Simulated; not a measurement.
# States layer by layer in 2H-MoTe₂ monolayer

The density of states of 2H-MoTe₂ monolayer, projected onto the atoms of each layer (PBE-D3(BJ), 48 × 48 k-points in the plane). Symbols along the top name the layers, the dashed line is the valence edge. The brightest or darkest 1 % of values share one colour.

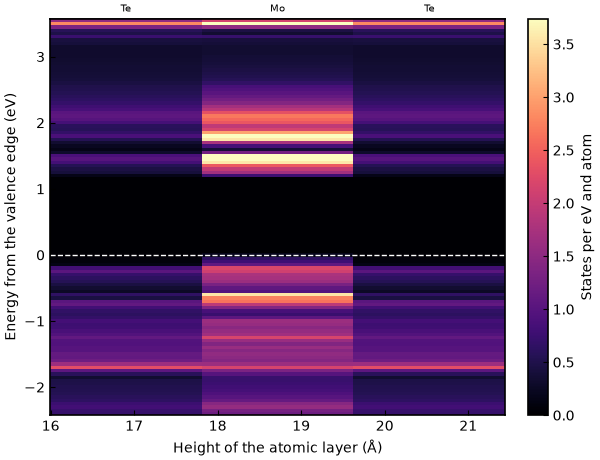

On this mesh of k-points the gap is 1.19 eV, and no layer has states in it. In the top 1 eV of the valence band the Mo layer at 18.7 Å has the most states per atom (1.45 per eV), in the lowest 1 eV of the conduction band the Mo layer at 18.7 Å (2.49). Spin–orbit coupling is left out.

Values given without a source come from calculations.

The run (SCF, bands and DOS, PBE-D3(BJ), Te2Mo, 3 atoms, k-mesh 48×48×1, cutoff 420 eV) took 97 s on 4 threads of Arm Neoverse V1, shared host.
